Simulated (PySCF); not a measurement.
System: CF₃ (SMILES F[C-](F)F) (charge −1).

The calculation's input:

```
{"job": {"kind": "sp", "xc": "PBE0", "basis": "ma-def2-TZVP", "d3": "d3bj", "grid": 2}, "charge": -1, "multiplicity": 1}
F      1.041940    -0.622182    -0.581518
C      0.032894     0.012782     0.185510
F     -1.116849    -0.629333    -0.338566
F     -0.047092     1.255667    -0.491686
```

Command:

```sh
OMP_NUM_THREADS=1 python redox_run.py task.json out
```

Geometry: PBE0-D3(BJ)/ma-def2-SVP.

Method: DFT single point, gas phase, functional PBE0 (PySCF).

Predict the electron density and electron localisation function between the atoms.

Answer. C–F (1.42 Å): ρ at the midpoint is about 1.9 e/Å³, with its minimum of 1.5 e/Å³ about 0.5 Å from C; the ELF peaks at about 0.80 between the atoms: a polar covalent bond.

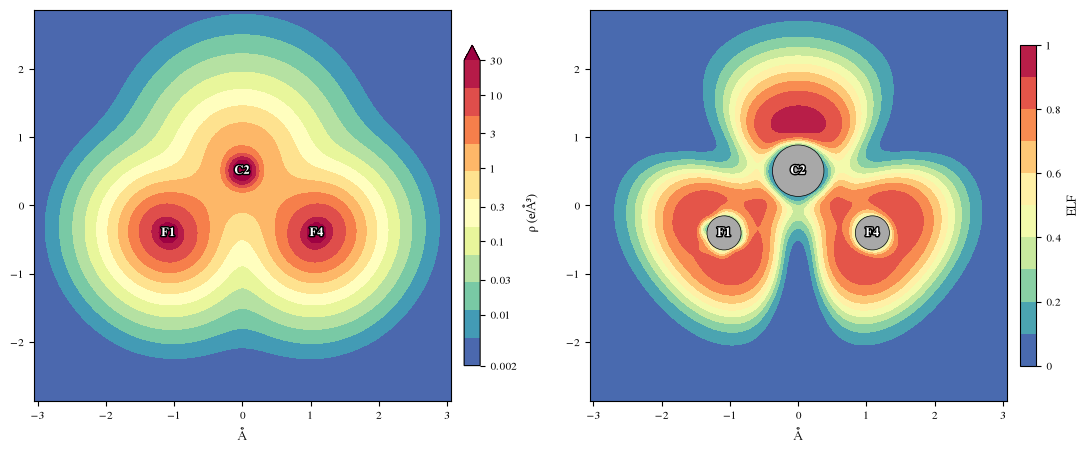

Computed electron density and electron localisation function on the plane of atoms F1, C2 and F4, in this order. Grey discs cover the atomic cores in the ELF map. 

The PySCF run behind this (4 atoms in its input) took 3 s of wall time on one thread of Arm Neoverse V1, with a peak memory of 0.48 GiB. The host was shared with other jobs, which can slow a run.
